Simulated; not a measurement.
**Mending a geometry relaxation on CH$_{7}$FO$_{3}$Si**

System: CH$_{7}$FO$_{3}$Si.
Method of run 1: RKS LDA/def2-SVP.

The run did not end well. The input holds or restrains some coordinates. Text and figures count atoms from 1; the logs count them from 0 in places.

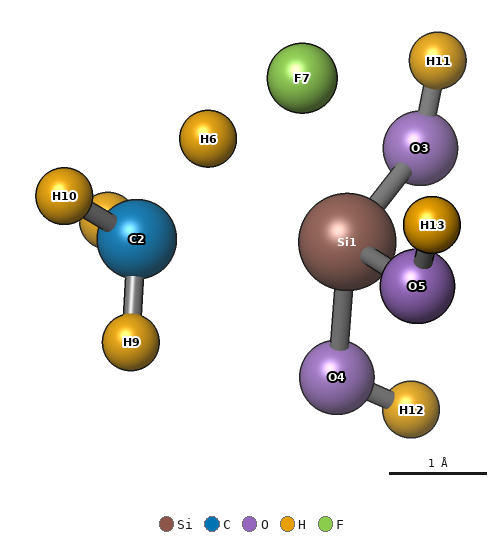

Figure 1. The structure as given in the input (ball-and-stick view, seen at a tilt; atoms are numbered from 1 in the order of the input).

**Input, run 1**
```yaml
crystal:
  periodic: [false, false, false]
  atoms:
    - { symbol: Si, position_ang: [-0.1591, 0.277, -0.541] }
    - { symbol: C, position_ang: [0.6212, -1.036, 1.0068] }
    - { symbol: O, position_ang: [-1.7548, 0.254, -0.8424] }
    - { symbol: O, position_ang: [0.4066, -0.7871, -1.6381] }
    - { symbol: O, position_ang: [0.7297, 1.6, -0.8348] }
    - { symbol: H, position_ang: [-0.0579, 0.1319, 1.3488] }
    - { symbol: F, position_ang: [-0.6519, 1.1685, 1.1885] }
    - { symbol: H, position_ang: [-0.0148, -1.9102, 0.9656] }
    - { symbol: H, position_ang: [1.5281, -1.2397, 0.4516] }
    - { symbol: H, position_ang: [0.9501, -0.902, 2.0419] }
    - { symbol: H, position_ang: [-2.3335, 0.7983, -0.3133] }
    - { symbol: H, position_ang: [0.1099, -0.732, -2.5414] }
    - { symbol: H, position_ang: [0.6265, 2.3774, -0.2922] }
basis:
  gaussian: { orbitals: def2-SVP }
hamiltonian:
  xc: lda
relax:
  f_tol: 0.15
  max_steps: 25
  restrain:
    - { distance: [0, 6], at: 1.68, k: 30.0 }
    - { distance: [5, 1], at: 1.07, k: 30.0 }
    - { distance: [0, 1], at: 3.17, k: 30.0 }
    - { distance: [5, 6], at: 2.18, k: 30.0 }
```

Launched with:
```bash
dft run input.yaml --threads 4 --pin off --max-ram 5120MiB --backend cpu --events-out ev --progress --plain --runs-dir out
```

Hardware: 4 threads of Arm Neoverse N1, 16 GiB of memory available, shared host.

**Output, shortened to warnings, some set-up lines, iterations and results (run 1)**
```
Error: geometry relaxation did not converge after 25 steps: max|allowed force component| = 7.99e-1 eV/Å without the restraints, 7.48e-1 eV/Å with the forces of `relax.restrain` added, the figure compared with `relax.f_tol` (threshold 1.5e-1). Raise `relax.max_steps` over both its present limit and 25, loosen `relax.f_tol`, or start from a geometry closer to equilibrium; or lower a very stiff …
[...]
mean field evaluation 1: about -17757.0152 eV, gradient 1.0e2 eV
mean field evaluation 2: about -17717.7002 eV, gradient 1.7e2 eV
mean field evaluation 4: about -17776.0421 eV, gradient 9.4e0 eV
mean field evaluation 8: about -17776.1878 eV, gradient 1.8e-1 eV
mean field evaluation 16: about -17776.1229 eV, gradient 5.5e-4 eV
[... 23 lines ...]
relax step  22: F+E_penalty+E_count = -17778.29010443 eV  Δ(F+E_penalty+E_count) = -1.270e-2 eV  max|allowed force component| = 7.983e-1 eV/Å  E_restraint = 0.01952265 eV  …
relax step  23: F+E_penalty+E_count = -17778.30434338 eV  Δ(F+E_penalty+E_count) = -1.424e-2 eV  max|allowed force component| = 8.001e-1 eV/Å  E_restraint = 0.02004811 eV  …
relax step  24: F+E_penalty+E_count = -17778.32094373 eV  Δ(F+E_penalty+E_count) = -1.660e-2 eV  max|allowed force component| = 8.117e-1 eV/Å  E_restraint = 0.02004547 eV  …
mean field evaluation 192: about -17778.3388 eV, gradient 2.3e-5 eV
relax step  25: F+E_penalty+E_count = -17778.33877162 eV  Δ(F+E_penalty+E_count) = -1.783e-2 eV  max|allowed force component| = 7.989e-1 eV/Å  E_restraint = 0.02037469 eV  …
  distance Si 0 - F 6 = 1.6522 Å
  distance H 5 - C 1 = 1.0917 Å
  distance Si 0 - C 1 = 3.1787 Å
  distance H 5 - F 6 = 2.1864 Å
[...]
```

Question: What went wrong, and how is the input to be mended?

Answer: The run did not converge: “geometry relaxation did not converge after 25 steps: max|allowed force component| = 7.99e-1 eV/Å without the restraints, 7.48e-1 eV/Å with the forces of `relax.restrain` added, the figure compared with `relax.f_tol` (threshold 1.5e-1). Raise `relax.max_steps` over both its present limit and 25, loosen `relax.f_tol`, or start from a geometry closer to equilibrium …” Its last values aren't those of a finished run.

A run of the same system that converges differs from this input as follows (lines with − go, lines with + come):
```diff
-    - { distance: [0, 6], at: 1.68, k: 30.0 }
-    - { distance: [5, 1], at: 1.07, k: 30.0 }
-    - { distance: [0, 1], at: 3.17, k: 30.0 }
-    - { distance: [5, 6], at: 2.18, k: 30.0 }
+    - { distance: [0, 6], at: 2.98, k: 30.0 }
+    - { distance: [5, 1], at: 2.37, k: 30.0 }
+    - { distance: [0, 1], at: 1.87, k: 30.0 }
+    - { distance: [5, 6], at: 0.88, k: 30.0 }
+output:
+  orbitals: {}
```

**Output, shortened to warnings, some set-up lines, iterations and results (run 2)**
```
[...]
mean field evaluation 1: about -17757.0152 eV, gradient 1.0e2 eV
mean field evaluation 2: about -17717.7002 eV, gradient 1.7e2 eV
mean field evaluation 4: about -17776.0421 eV, gradient 9.4e0 eV
mean field evaluation 8: about -17776.1878 eV, gradient 1.8e-1 eV
mean field evaluation 16: about -17776.1229 eV, gradient 5.5e-4 eV
[... 24 lines ...]
mean field evaluation 160: about -17777.3273 eV, gradient 3.2e-1 eV
relax step  21: F+E_penalty+E_count = -17777.32774929 eV  Δ(F+E_penalty+E_count) = +1.853e-2 eV  max|allowed force component| = 1.242e0 eV/Å  E_restraint = 0.06109405 eV  …
relax step  22: F+E_penalty+E_count = -17777.31554035 eV  Δ(F+E_penalty+E_count) = +1.221e-2 eV  max|allowed force component| = 1.266e0 eV/Å  E_restraint = 0.06799772 eV  …
relax step  23: F+E_penalty+E_count = -17777.35025042 eV  Δ(F+E_penalty+E_count) = -2.250e-2 eV  max|allowed force component| = 1.214e0 eV/Å  E_restraint = 0.06527089 eV  …
mean field evaluation 192: about -17777.3502 eV, gradient 3.5e-2 eV
mean field -17777.35025042 eV, -653.3055717821 hartree, gradient 9.7e-6 eV, S^2 0.000000; 1 other end points of the search recorded, 0 dependent functions left out
the calculation of the forces begins
reference -17777.35028223 eV, -653.3055729511 hartree; 30, 30 occupied and 93, 93 virtual orbitals, 1337 factors
Total energy: -17777.35028223 eV, -653.3055729511 hartree
Atom 0 at     0.074118    -0.119191    -0.673802 Å, force     0.172977    -0.118264     0.603796 eV/Å
Atom 1 at     0.709224    -1.055516     0.796757 Å, force     0.301568    -0.292506    -0.534002 eV/Å
Atom 2 at    -1.513600     0.079776    -0.114677 Å, force    -0.021627     0.082239    -0.035899 eV/Å
Atom 3 at     0.207709    -0.927932    -2.093915 Å, force    -0.049137     0.036767     0.018797 eV/Å
Atom 4 at     0.684547     1.406707    -0.879962 Å, force    -0.038745    -0.065420    -0.007695 eV/Å
Atom 5 at    -0.854173     0.688961     1.293296 Å, force    -1.214236    -0.765225    -0.872251 eV/Å
Atom 6 at    -0.488631     1.362669     1.833882 Å, force     0.789092     1.117891     0.745244 eV/Å
Atom 7 at     0.046091    -1.922449     1.003128 Å, force    -0.011425     0.017292    -0.009964 eV/Å
Atom 8 at     1.742234    -1.437389     0.663666 Å, force     0.007016     0.004051    -0.016789 eV/Å
Atom 9 at     0.691679    -0.378233     1.673825 Å, force    -0.012432     0.031851    -0.004254 eV/Å
Atom 10 at    -2.041190     0.784636    -0.542760 Å, force     0.033773    -0.085192     0.037898 eV/Å
Atom 11 at     0.185790    -0.396718    -2.910464 Å, force     0.025790    -0.004418     0.036752 eV/Å
Atom 12 at     0.556302     1.914778    -0.048975 Å, force     0.017386     0.040933     0.038366 eV/Å
Dipole moment:    -0.196350     0.110592    -0.353701 e Å
```

**The two runs side by side**

| quantity | run 1 | run 2 |
| --- | --- | --- |
| outcome | not converged | converged |
| total energy (hartree) | – | −653.305573 |
| largest force (eV/Å) | – | 1.680 |
| basis functions | – | 123 |
| wall time (shared host) | 39 s | 39 s |
